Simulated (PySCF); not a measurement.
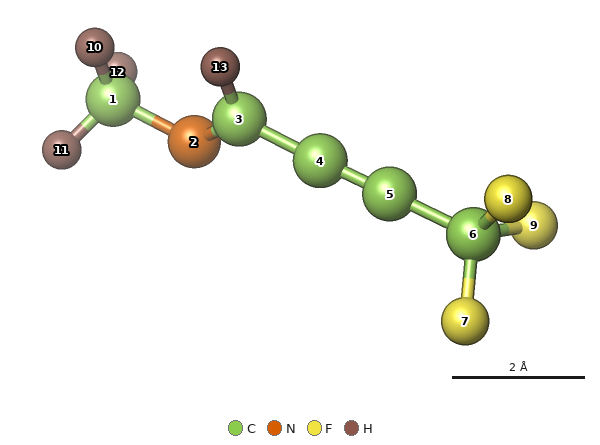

Figure 1. The input geometry (ball-and-stick view, seen at a tilt; atoms are numbered from 1 in the order of the input). Bond lengths as drawn: C–C 1.20 to 1.45 Å, C–F 1.34 Å, C–H 1.09 to 1.10 Å and C–N 1.26 to 1.42 Å.

**C₅H₄F₃N: excited-state calculation**

- system: C₅H₄F₃N
- method: TDA BLYP/pcseg-1, vertical, gas phase, core orbitals frozen in the response (PySCF 2.14.0)

Some settings of this run were made unusual or wrong on purpose. The geometry comes from this level: GFN2-xTB.

**Input file**
```
{"job": {"kind": "uv", "xc": "BLYP", "basis": "pcseg-1", "nstates": 3, "ntriplets": 2, "tda": true, "grid": 0, "scf": {"max_cycle": 85}}, "charge": 0, "multiplicity": 1}
C      2.982947     0.430595     0.280610
N      1.624388     0.531966    -0.117437
C      0.770039    -0.294334     0.298267
C     -0.584930    -0.205097    -0.089355
C     -1.749182    -0.172247    -0.392461
C     -3.154626    -0.125145    -0.762149
F     -3.736341     1.026070    -0.392313
F     -3.860024    -1.114641    -0.188211
F     -3.333848    -0.243354    -2.086702
H      3.191864    -0.407951     0.959335
H      3.261349     1.371328     0.758588
H      3.590059     0.335207    -0.621259
H      0.993917    -1.131911     0.977605
```

The first line tells a small driver script what to run in PySCF; the rest is the geometry in Å.

Run as:
```bash
OMP_NUM_THREADS=1 python <driver script> task.json out
```

**The program's output**
```
final grid: 12232 points
cycle   1  E = -546.6593921427  dE =  1.393e+00  |g| = 9.124e-01  |ddm| = 4.442e+00
cycle   2  E = -546.1830915856  dE =  4.763e-01  |g| = 1.854e+00  |ddm| = 3.064e+00
cycle   3  E = -546.7712516152  dE = -5.882e-01  |g| = 4.263e-01  |ddm| = 2.136e+00
cycle   4  E = -546.8162154930  dE = -4.496e-02  |g| = 1.345e-01  |ddm| = 5.064e-01
cycle   5  E = -546.8202046677  dE = -3.989e-03  |g| = 5.416e-02  |ddm| = 1.652e-01
cycle   6  E = -546.8207894004  dE = -5.847e-04  |g| = 2.757e-02  |ddm| = 7.901e-02
cycle   7  E = -546.8209599041  dE = -1.705e-04  |g| = 5.554e-03  |ddm| = 3.064e-02
cycle   8  E = -546.8209668197  dE = -6.916e-06  |g| = 1.281e-03  |ddm| = 7.999e-03
cycle   9  E = -546.8209671606  dE = -3.410e-07  |g| = 2.590e-04  |ddm| = 1.674e-03
cycle  10  E = -546.8209671749  dE = -1.423e-08  |g| = 1.079e-04  |ddm| = 4.162e-04
cycle  11  E = -546.8209671775  dE = -2.626e-09  |g| = 2.402e-05  |ddm| = 1.350e-04
cycle  12  E = -546.8209671776  dE = -8.674e-11  |g| = 1.158e-05  |ddm| = 3.240e-05
converged SCF energy = -546.8209671776

Static polarisability (au): isotropic 68.526, principal 37.787 48.738 119.054

Singlet excitations
state   eV       nm        f      main configurations
  1   3.9266    315.8   0.00232   H->L 0.99
  2   4.9339    251.3   0.00003   H-2->L 1.00
  3   5.2951    234.1   0.02735   H->L+1 0.93

Triplet excitations (Tamm-Dancoff, eV): 3.2286 3.6742
```

**What the run reported**

```tsv
quantity	value
outcome	converged
total energy	−546.820967 hartree
HOMO	−6.31 eV
LUMO	−2.71 eV
dipole moment	3.67 D
mean polarisability	68.53 a.u.
lowest singlet excitation	3.93 eV
hardware	1 CPU thread, shared host
wall time	20 s
peak memory	0.45 GiB
```

Some settings of this run were drawn to be unusual or wrong; see grid = 0. It converged; results that depend on the unusual settings are not reference values.

Hardware used: one thread of Arm Neoverse N1. The machine was shared with other jobs.
